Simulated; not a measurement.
## The arsenene bilayer (AB) under a gate

Aim: charge, voltage and capacitance of the arsenene bilayer (AB) in a field-effect set-up.

Method: plane-wave DFT, PBE-D3(BJ), built-in PAW.

### Step 1. Starting point

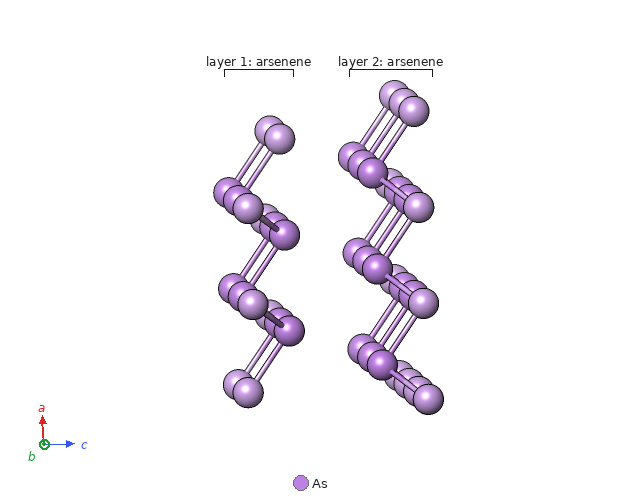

The cell as given, from the side, with the c axis across the page (arsenic purple). 2×2×1 cells are drawn. Some periodic images of atoms are drawn too.

The cell holds 4 atoms: 4 As. Its edges and angles: a = 3.610 Å, b = 3.610 Å, c = 42.600 Å, α = 90.0°, β = 90.0°, γ = 120.0°. Regions: layer 1: arsenene, 2 atoms (2 As); layer 2: arsenene, 2 atoms (2 As). Vacuum lies along c.

### Step 2. Relaxation

The starting cell is a guess, so the in-plane lattice and the atoms are relaxed first, with the slab cut off from its images along the normal.

Contents of input.yaml:

```yaml
crystal:
  lattice:
    - [3.61, 0.0, 0.0]
    - [-1.805, 3.1263517077, 0.0]
    - [0.0, 0.0, 42.6000000002]
  atoms:
    - { symbol: As, position: [0.6666666667, 0.3333333333, 0.4319248826] }
    - { symbol: As, position: [0.3333333333, 0.6666666667, 0.4647887324] }
    - { symbol: As, position: [0.0, 0.0, 0.5352112676] }
    - { symbol: As, position: [0.6666666667, 0.3333333333, 0.5680751174] }
  periodic: [true, true, false]
kpoints:
  mp_grid: { grid: [12, 12, 1] }
hamiltonian:
  xc: pbe
  dispersion: d3bj
scf:
  occupations: { method: fermi_dirac, width: 0.05 }
  convergence: { dr2_threshold: 1.0e-09 }
relax:
  f_tol: 0.004
  max_steps: 90
  cell: {}
output:
  write_potential: true
  write_density: true
  volumetric_format: npy
```

Command:

```console
$ dft run input.yaml --threads 4 --pin off --max-ram 12288MiB --backend cpu --events-out ev --progress --plain --runs-dir out
```

Numbers of over 12 decimals in the logs are rounded to 6 here.

What it wrote:

```text
Warning: relax.cell: scf.convergence.dr2_threshold = 1e-9 eV is looser than the 1.60230732203e-10 eV advised for a relaxation that steers and ends on the stress (1e-10 eV for each atom of the cell: 4, times the square of relax.cell.stress_2d_tol = 0.05 N/m over 15.8 Å (the atoms' height at the walk's start and 5 Å past either face), 3.165e-2 GPa, over a crystal's default 0.05). What an SCF threshold leaves in a stress goes as its square root, and in the free energy as the threshold itself, and one threshold admits the most on a small cell: [figures from the program's tests cut] Set scf.convergence.dr2_threshold to 1.60230732203e-10 eV or tighter. [rest of the remark cut]
Engine: dft, aarch64-unknown-linux-gnu
Pseudopotentials: kind: paw
Pseudopotential: As, paw, valence charge 15, recommended cutoff 420 eV (normal), As.paw
Functional definition: PBE
  parameter kappa = 0.804
  parameter beta = 0.066725
  exchange = pbe_x(kappa = kappa, mu = beta*pi^2/3)
  correlation = pbe_c(beta = beta)
Crystal: 4 atoms, lattice volume = 480.789 Å³
Basis set: ecut = 420 eV, 9287 PW (Γ), exchange–correlation on 50×50×576 points (8 copies of the dense FFT grid, shifted against one another)
Bands: 36, of which v1, the nominal top of the filled ones, is band 30 counted from 1 (29 counted from 0)
Symmetry: 12 space group operations
Space group: P-3m1 (ITA 164), of the structure as read, at distance tolerance 7.8e-5 Å
k-points: 19 of 144
Non-local potential: As, projectors of the file, l = 0: 2, l = 1: 2, l = 2: 3, l = 3: 1
PAW form: soft (Blöchl's): semilocal exchange-correlation on the pseudo side does not see the compensation charge
PAW one-centre angular grid: As, 590 points (default); XC on 64 Gauss nodes
Initial density: superposition of atomic densities (neutral atoms: chi_scale 0, normalization atom), corrected by the library's trained network
Initial wavefunctions: pseudopotential atomic-orbital guess
Functional: x = pbe(κ = 0.804, μ = 0.219515), c = pbe(β = 0.066725)
SCF iter   1: F=—  HF=-19425.605281 eV  |F-HF|=—  |Δ(HF+E_count)|=         —  Δρ=7.95e-4  dr2=8.88e-3  ethr=1.77e-3  ⟨swp⟩=11.2  Hψ=3536  notcnv=0
preconditioner: auto → Resta (q_TF=auto, 1.929 Å⁻¹)  ε∞=1.7  [insulator: Δε(μ)=0.735 eV  Ē_g=8.755 eV  σ=0.050 eV  W_gap=1.00  n_scr=26 (ndim 8)  ℏωp=7.6 eV  f_vac=0.773  D(μ)=0.00/eV (n_scr^D=0)  ε∞_Penn≈1.7  vacuum switching on, ρ_ref=5.6e-3 e/Å³]
SCF iter   2: F=—  HF=-19425.603919 eV  |F-HF|=—  |Δ(HF+E_count)|=   1.36e-3  Δρ=7.56e-4  dr2=1.24e-2  ethr=1.48e-5  ⟨swp⟩=3.9  Hψ=1855  notcnv=0  defer=19
SCF iter   3: F=—  HF=-19425.602874 eV  |F-HF|=—  |Δ(HF+E_count)|=   1.04e-3  Δρ=3.46e-4  dr2=2.36e-3  ethr=1.48e-5  ⟨swp⟩=2.1  Hψ=851  notcnv=0  defer=19
SCF iter   4: F=—  HF=-19425.602940 eV  |F-HF|=—  |Δ(HF+E_count)|=   6.65e-5  Δρ=1.15e-4  dr2=1.49e-4  ethr=3.94e-6  ⟨swp⟩=2.4  Hψ=916  notcnv=0  defer=19
SCF iter   5: F=—  HF=-19425.602966 eV  |F-HF|=—  |Δ(HF+E_count)|=   2.55e-5  Δρ=4.74e-5  dr2=1.45e-5  ethr=2.49e-7  ⟨swp⟩=3.1  Hψ=1229  notcnv=0  defer=19
SCF iter   6: F=—  HF=-19425.602975 eV  |F-HF|=—  |Δ(HF+E_count)|=   8.57e-6  Δρ=1.19e-5  dr2=2.05e-6  ethr=2.42e-8  ⟨swp⟩=3.0  Hψ=1391  notcnv=0  defer=19
SCF iter   7: F=—  HF=-19425.603017 eV  |F-HF|=—  |Δ(HF+E_count)|=   4.24e-5  Δρ=5.36e-6  dr2=2.39e-7  ethr=3.41e-9  ⟨swp⟩=2.5  Hψ=1327  notcnv=0  defer=19
SCF iter   8: F=—  HF=-19425.603017 eV  |F-HF|=—  |Δ(HF+E_count)|=   1.50e-7  Δρ=1.49e-6  dr2=8.33e-9  ethr=3.98e-10  ⟨swp⟩=2.7  Hψ=1282  notcnv=0  defer=19
SCF iter   9: F=—  HF=-19425.603017 eV  |F-HF|=—  |Δ(HF+E_count)|=   7.01e-9  Δρ=5.69e-7  dr2=2.19e-9  ethr=1.39e-11  ⟨swp⟩=3.0  Hψ=1360  notcnv=0  defer=18
SCF iter  10: F=-19425.603017 eV  HF=-19425.603017 eV  |F-HF|=6.18e-11  |Δ(HF+E_count)|=   1.37e-9  Δρ=3.50e-8  dr2=6.00e-12  ethr=1.67e-12  ⟨swp⟩=9.8  Hψ=4309  notcnv=0
SCF 1 converged in 10 iterations: F = -19425.603017 eV  dr2 = 6.00e-12
  greatest PAW one-centre occupation: 0.999 electrons in one spin orbital (limit 2), on the As atom at site 2 (counted from 0), in its partial waves of l = 2
relax step   1: F+E_penalty+E_count = -19425.60301684 eV  Δ(F+E_penalty+E_count) = +0.000e0 eV  max|allowed force component| = 2.460e-1 eV/Å  Δτ_max = 0.0000 Å  P = -0.791 N/m  Ω = 480.789 Å³  fix = [c, alpha, beta]  reactions: c +0.000 N/m  (10 SCF iters, accepted)
Crystal: 4 atoms, lattice volume = 480.011 Å³
Basis set: ecut = 420 eV, 9275 PW (Γ), exchange–correlation on 50×50×576 points (8 copies of the dense FFT grid, shifted against one another)
Initial density: handed on by an earlier stage of this run
Initial wavefunctions: those handed on with the density
iter 1 solved again at ethr=1.24e-4 eV; its pass at ethr=3.10e-3 eV (dr2=7.46e-2 eV) is discarded
SCF iter   1: F=—  HF=-19425.617663 eV  |F-HF|=—  |Δ(HF+E_count)|=         —  Δρ=5.98e-3  dr2=7.51e-2  ethr=1.24e-4  ⟨swp⟩=2.0  Hψ=3802  notcnv=0
preconditioner: auto → LDOS  [insulator: Δε(μ)=0.387 eV  Ē_g=8.932 eV  σ=0.050 eV  W_gap=0.96  n_scr=26 (ndim 8)  ℏωp=7.6 eV  f_vac=0.783  D(μ)=0.09/eV (n_scr^D=2)  ε∞_Penn≈1.7  β→1.0]
SCF iter   2: F=—  HF=-19425.645307 eV  |F-HF|=—  |Δ(HF+E_count)|=   2.76e-2  Δρ=1.75e-3  dr2=1.39e-1  ethr=1.24e-4  ⟨swp⟩=3.3  Hψ=1139  notcnv=0
SCF iter   3: F=—  HF=-19425.642820 eV  |F-HF|=—  |Δ(HF+E_count)|=   2.49e-3  Δρ=1.81e-3  dr2=1.30e-1  ethr=1.24e-4  ⟨swp⟩=4.1  Hψ=1280  notcnv=0
SCF iter   4: F=—  HF=-19425.629288 eV  |F-HF|=—  |Δ(HF+E_count)|=   1.35e-2  Δρ=6.45e-4  dr2=1.64e-2  ethr=1.24e-4  ⟨swp⟩=2.3  Hψ=913  notcnv=0
SCF iter   5: F=—  HF=-19425.626940 eV  |F-HF|=—  |Δ(HF+E_count)|=   2.35e-3  Δρ=1.77e-4  dr2=1.15e-3  ethr=2.74e-5  ⟨swp⟩=2.3  Hψ=914  notcnv=0
SCF iter   6: F=—  HF=-19425.626783 eV  |F-HF|=—  |Δ(HF+E_count)|=   1.58e-4  Δρ=2.45e-5  dr2=2.18e-5  ethr=1.92e-6  ⟨swp⟩=2.3  Hψ=852  notcnv=0
SCF iter   7: F=—  HF=-19425.626782 eV  |F-HF|=—  |Δ(HF+E_count)|=   9.97e-7  Δρ=4.69e-6  dr2=1.78e-7  ethr=3.64e-8  ⟨swp⟩=3.7  Hψ=1267  notcnv=0
SCF iter   8: F=—  HF=-19425.626826 eV  |F-HF|=—  |Δ(HF+E_count)|=   4.46e-5  Δρ=1.29e-6  dr2=7.06e-9  ethr=2.97e-10  ⟨swp⟩=3.1  Hψ=1443  notcnv=0
SCF iter   9: F=-19425.626826 eV  HF=-19425.626826 eV  |F-HF|=5.24e-10  |Δ(HF+E_count)|=   1.31e-8  Δρ=2.12e-7  dr2=3.17e-10  ethr=1.67e-12  ⟨swp⟩=11.8  Hψ=4941  notcnv=0
SCF 2 converged in 9 iterations: F = -19425.626826 eV  dr2 = 3.17e-10
[...]
SCF iter   2: F=—  HF=-19425.651418 eV  |F-HF|=—  |Δ(HF+E_count)|=   1.59e-2  Δρ=1.16e-3  dr2=4.06e-2  ethr=1.47e-4  ⟨swp⟩=3.5  Hψ=1264  notcnv=0
SCF iter   3: F=—  HF=-19425.648456 eV  |F-HF|=—  |Δ(HF+E_count)|=   2.96e-3  Δρ=8.57e-4  dr2=2.66e-2  ethr=6.76e-5  ⟨swp⟩=3.5  Hψ=1252  notcnv=0
SCF iter   4: F=—  HF=-19425.645462 eV  |F-HF|=—  |Δ(HF+E_count)|=   2.99e-3  Δρ=3.03e-4  dr2=3.16e-3  ethr=4.43e-5  ⟨swp⟩=2.0  Hψ=835  notcnv=0
SCF iter   5: F=—  HF=-19425.644893 eV  |F-HF|=—  |Δ(HF+E_count)|=   5.69e-4  Δρ=9.69e-5  dr2=3.51e-4  ethr=5.26e-6  ⟨swp⟩=2.3  Hψ=866  notcnv=0
SCF iter   6: F=—  HF=-19425.644845 eV  |F-HF|=—  |Δ(HF+E_count)|=   4.80e-5  Δρ=1.64e-5  dr2=8.59e-6  ethr=5.85e-7  ⟨swp⟩=2.6  Hψ=889  notcnv=0
SCF iter   7: F=—  HF=-19425.644852 eV  |F-HF|=—  |Δ(HF+E_count)|=   6.43e-6  Δρ=3.33e-6  dr2=8.74e-8  ethr=1.43e-8  ⟨swp⟩=3.6  Hψ=1481  notcnv=0
SCF iter   8: F=—  HF=-19425.644897 eV  |F-HF|=—  |Δ(HF+E_count)|=   4.52e-5  Δρ=7.68e-7  dr2=1.04e-8  ethr=1.46e-10  ⟨swp⟩=3.1  Hψ=1436  notcnv=0
SCF iter   9: F=-19425.644897 eV  HF=-19425.644897 eV  |F-HF|=8.88e-10  |Δ(HF+E_count)|=   3.75e-9  Δρ=1.69e-7  dr2=2.87e-10  ethr=1.67e-12  ⟨swp⟩=9.6  Hψ=5444  notcnv=0
SCF 3 converged in 9 iterations: F = -19425.644897 eV  dr2 = 2.87e-10
relax step   3: F+E_penalty+E_count = -19425.64489689 eV  Δ(F+E_penalty+E_count) = -1.807e-2 eV  max|allowed force component| = 3.221e-2 eV/Å  Δτ_max = 0.1950 Å  P = +1.511 N/m  Ω = 483.439 Å³  energy of the carried Pulay correction = -6.658e-5 eV  fix = [c, alpha, beta]  reactions: c +0.000 N/m  (9 SCF iters, accepted)
[...]
relax step   4: F+E_penalty+E_count = -19425.64148825 eV  Δ(F+E_penalty+E_count) = +3.409e-3 eV  max|allowed force component| = 1.578e-1 eV/Å  Δτ_max = 0.1258 Å  P = +1.034 N/m  Ω = 492.901 Å³  energy of the carried Pulay correction = -3.014e-4 eV  fix = [c, alpha, beta]  (9 SCF iters, rejected (line search))
[...]
relax step   5: F+E_penalty+E_count = -19425.65797649 eV  Δ(F+E_penalty+E_count) = -1.308e-2 eV  max|allowed force component| = 3.467e-2 eV/Å  Δτ_max = 0.0304 Å  P = -0.287 N/m  Ω = 498.288 Å³  energy of the carried Pulay correction = -4.331e-4 eV  fix = [c, alpha, beta]  reactions: c -0.000 N/m  (9 SCF iters, accepted)
[...]
relax step   6: F+E_penalty+E_count = -19425.65900639 eV  Δ(F+E_penalty+E_count) = -1.030e-3 eV  max|allowed force component| = 8.898e-3 eV/Å  Δτ_max = 0.0140 Å  P = -0.034 N/m  Ω = 496.865 Å³  energy of the carried Pulay correction = -3.984e-4 eV  fix = [c, alpha, beta]  reactions: c -0.000 N/m  (7 SCF iters, accepted)
[...]
relax step   7: F+E_penalty+E_count = -19425.65906640 eV  Δ(F+E_penalty+E_count) = -6.001e-5 eV  max|allowed force component| = 2.291e-4 eV/Å  Δτ_max = 0.0053 Å  P = +0.019 N/m  Ω = 496.693 Å³  energy of the carried Pulay correction = -3.942e-4 eV  fix = [c, alpha, beta]  reactions: c +0.000 N/m  (7 SCF iters, accepted)
Initial wavefunctions: pseudopotential atomic-orbital guess (no wavefunctions were taken with the density)
iter 1 solved again at ethr=1.92e-7 eV; its pass at ethr=3.10e-3 eV (dr2=1.15e-4 eV) is discarded
SCF iter   1: F=—  HF=-19425.659349 eV  |F-HF|=—  |Δ(HF+E_count)|=         —  Δρ=1.60e-5  dr2=1.27e-7  ethr=1.92e-7  ⟨swp⟩=5.5  Hψ=6159  notcnv=0
SCF iter   2: F=—  HF=-19425.659508 eV  |F-HF|=—  |Δ(HF+E_count)|=   1.59e-4  Δρ=3.42e-6  dr2=4.65e-8  ethr=2.11e-10  ⟨swp⟩=5.0  Hψ=2119  notcnv=0
SCF iter   3: F=—  HF=-19425.659505 eV  |F-HF|=—  |Δ(HF+E_count)|=   2.56e-6  Δρ=1.26e-6  dr2=4.68e-9  ethr=7.76e-11  ⟨swp⟩=2.5  Hψ=1324  notcnv=0
SCF iter   4: F=—  HF=-19425.659507 eV  |F-HF|=—  |Δ(HF+E_count)|=   2.17e-6  Δρ=3.28e-7  dr2=2.77e-9  ethr=1.67e-12  ⟨swp⟩=16.4  Hψ=5626  notcnv=0
SCF iter   5: F=-19425.659508 eV  HF=-19425.659507 eV  |F-HF|=2.60e-8  |Δ(HF+E_count)|=   1.42e-7  Δρ=1.20e-7  dr2=9.04e-11  ethr=1.67e-12  ⟨swp⟩=7.0  Hψ=4042  notcnv=0
SCF 8 converged in 5 iterations: F = -19425.659508 eV  dr2 = 9.04e-11
relax step   8: F+E_penalty+E_count = -19425.65950752 eV  Δ(F+E_penalty+E_count) = -4.411e-4 eV  max|allowed force component| = 1.790e-4 eV/Å  Δτ_max = 0.0000 Å  P = +0.023 N/m  Ω = 496.693 Å³  fix = [c, alpha, beta]  reactions: c +0.000 N/m  stress off target by 2.35e-2 N/m on what of the cell is left free  SCF on the basis re-selected at this cell (its energy is not comparable with the rows above)  (5 SCF iters)
basis re-selected at this cell: Δ(F+E_penalty+E_count) = -4.411e-4 eV, ΔP = +0.005 N/m vs the last step (what re-selecting the basis moved, of the pressure what is left beyond the Pulay correction that the steps carried, after the strain that the cell walked since its last selection, with what the two solves' SCF thresholds leave and, on support functions, any second-order correction that the steps lacked; it is no m [...]
WARN: The input density's exchange-correlation potential varies sharply where the density is thin. Do not read a vacuum level from v_tot or v_xc, or from such a field of the output density. On a cell that repeats whose density bears no net charge and no dipole along the vacuum's axis use v_es (v_loc + v_h of the components); under efield.dipole_correction with no amplitude use v_es + v_field, which holds any external [...]
SCF converged after 5 iterations
Free energy (F): -19425.659508 eV
Harris-Foulkes:  -19425.659507 eV  (|F-HF|=2.60e-8)
Internal energy: -19425.653982 eV  (E = F + TS)
E sigma→0 (E₀):  -19425.656745 eV
Entropy (-TS):   -0.005526 eV (-1.381 meV/atom)
Fermi energy:    -4.144359 eV
--- Per-component energies (eV) ---
  E_band       = -1833.799820
  E_kinetic    = 409.623739
  E_local      = -241340.830346  (includes V_loc(G=0)·N_el)
  E_nonlocal   = -2682.834269
  E_hartree    = 120582.159854
  E_xc         = -316.420783
  E_vxc        = -316.059882  (∫ρ·V_xc dr)
  E_paw        = -7338.347806  (= ΣΔE_a)
  E_vpaw       = 931.981487  (= ΣTr[D̂ρ^β])
  E_aug_tail   = 0.000027  (compensation charges beyond the density's cutoff)
  E_ewald      = 111262.212769
  E_disp       = -1.217168  (pairwise vdW)
  E_smearing   = -0.005526  (= −TS)
  E_closure    = -0.000000  (closes the sum)
  Σ components = -19425.659508   (vs F -19425.659508, Δ=0.00e0)
--- Forces (eV/Å), atoms counted from 1 ---
  atom   1  As     0.00000000     0.00000000     0.00007390
  atom   2  As     0.00000000    -0.00000000     0.00017901
  atom   3  As     0.00000000     0.00000000    -0.00017901
  atom   4  As    -0.00000000    -0.00000000    -0.00007390
  max |Σ_I F_I| component: 2.89e-19 eV/Å
--- 2D stress c σ (N/m, compression-positive) ---
        0.023479      -0.000000       0.000000
       -0.000000       0.023479       0.000000
        0.000000       0.000000       0.000000
  P = ½ c Tr σ = 0.0235 N/m
--- Band table (eV; the first three rows and the last of 19) ---
  k-point 0: bands = [... 26 lower, -5.8475, -5.6612, -5.6612, -4.5956, -3.9935, -2.7127, -2.7127, -2.1070, ... 2 higher]
  k-point 1: bands = [... 26 lower, -6.1665, -6.1270, -5.7595, -4.2173, -3.4788, -2.8052, -2.5165, -1.9919, ... 2 higher]
  k-point 2: bands = [... 26 lower, -6.6385, -6.1685, -6.1019, -4.8083, -3.2980, -2.4446, -2.1451, -1.6843, ... 2 higher]
  k-point 18: bands = [... 26 lower, -8.0949, -7.4922, -7.4922, -6.7803, -2.9336, -2.9336, -1.8831, -0.1070, ... 2 higher]
  the weakly bound empty levels are not read free of the cell's end (no_gap_told)
--- Relaxed structure (7 steps of the walk, 6 accepted, 1 SCFs on fresh bases) ---
  F+E_penalty+E_count = -19425.65950752 eV   max|allowed force component| = 1.790e-4 eV/Å   (the final SCF, on the basis selected at the relaxed cell)
  cell:  # Å, volume = 496.6934 Å³
    - [3.669223, 0.0, 0]
    - [-1.834611, 3.177640, 0]
    - [0, 0, 42.6000000002]
  atoms:
    - { symbol: As, position: [0.666667, 0.333333, 0.442200] }
    - { symbol: As, position: [0.333333, 0.666667, 0.473787] }
    - { symbol: As, position: [2.312964634097213e-18, 1.387778780943004e-17, 0.526213] }
    - { symbol: As, position: [0.666667, 0.333333, 0.557800] }
```

Run time: 46 s. Hardware: 4 threads of Arm Neoverse V1, shared host; peak memory 1 GiB.

Step by step:

| step | energy less that of the first step (eV) | largest force component (eV/Å) | volume (Å³) |
| --- | --- | --- | --- |
| 1 | 0.0000 | 0.2460 | 480.79 |
| 2 | -0.0238 | 0.1289 | 480.01 |
| 3 | -0.0419 | 0.0322 | 483.44 |
| 4 | -0.0385 | 0.1578 | 492.90 |
| 5 | -0.0550 | 0.0347 | 498.29 |
| 6 | -0.0560 | 0.0089 | 496.87 |
| 7 | -0.0560 | 0.0002 | 496.69 |
| 8* | -0.0565 | 0.0002 | 496.69 |

Relaxation steps marked * repeat the geometry before them on a plane-wave basis chosen anew for their cell, so energy and pressure can jump there. Relaxation step 4 was tried and not accepted.

Forces are held to the 12 operations that the run works with; a distortion that breaks them can't arise in this run.

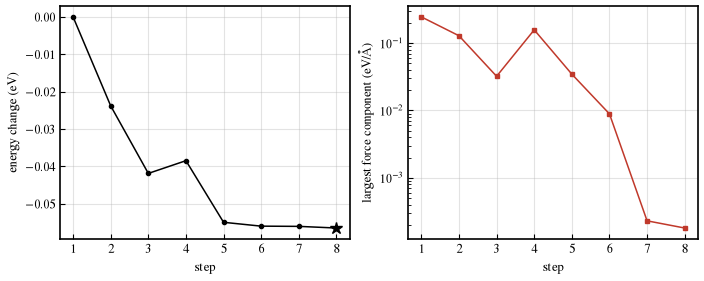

Energy and largest force along the relaxation. Stars mark steps on a basis chosen anew.

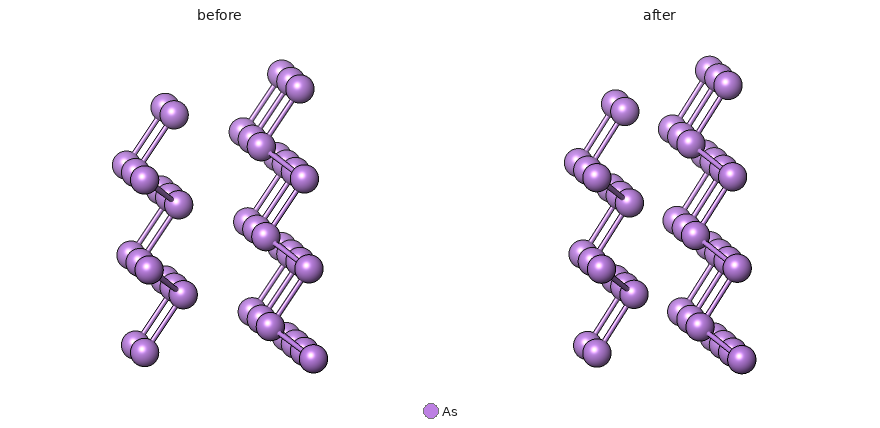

Before and after, at one scale.

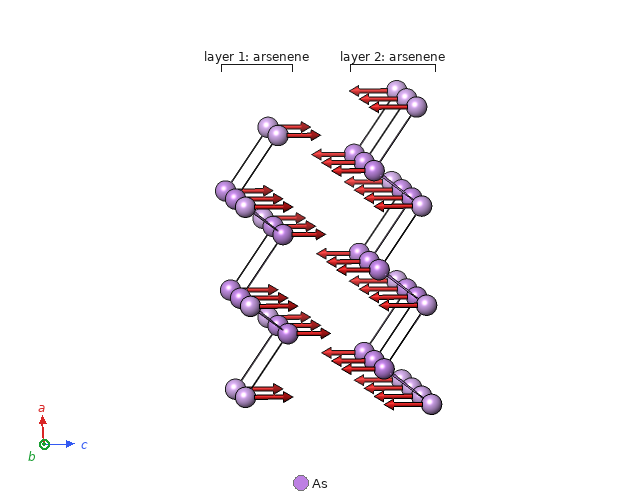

Displacements in the relaxation, exaggerated, measured against the changing cell; the longest in the cell stands for 0.44 Å. 2×2×1 cells are drawn. Some periodic images of atoms are drawn too.

| cell as run | before | after | change |
| --- | --- | --- | --- |
| a (Å) | 3.610 | 3.669 | +1.6 % |
| b (Å) | 3.610 | 3.669 | +1.6 % |

The atoms that moved most (Å, along periodic axes as changes of fractional coordinates times the final cell, across vacuum about the mean position):

| atom | dx | dy | dz | length |
| --- | --- | --- | --- | --- |
| As4 | 0.000 | 0.000 | -0.438 | 0.438 |
| As1 | 0.000 | 0.000 | 0.438 | 0.438 |
| As2 | 0.000 | 0.000 | 0.383 | 0.383 |
| As3 | 0.000 | 0.000 | -0.383 | 0.383 |

The relaxed structure:

```xyz
4
Lattice="3.6692 0.0000 0.0000 -1.8346 3.1776 0.0000 0.0000 0.0000 42.6000" Properties=species:S:1:pos:R:3
As    1.8346    1.0592   18.8377
As    0.0000    2.1184   20.1833
As    0.0000    0.0000   22.4167
As    1.8346    1.0592   23.7623
```

Numbers from this step:

```yaml
energy_at_zero_smearing: -19425.6567 eV
```

The lattice constant a goes from 3.610 to 3.669 Å.

(Part 1 of 4 ends here.)

[Logs are printed without paths, hosts, clocks, repeated set-up lines and the standing remarks that a program may print on its own settings, such as how far it seeks lower states.]

[Hosts, paths, dates, database ids (printed as entryN), source tags and the programs' standing remarks are cut or masked in the printed files.]

[Maps of the electrostatic potential energy from the program leave out the sawtooth potential of an applied field or a dipole correction, so their vacuum need not be flat; planar profiles and work functions include it.]
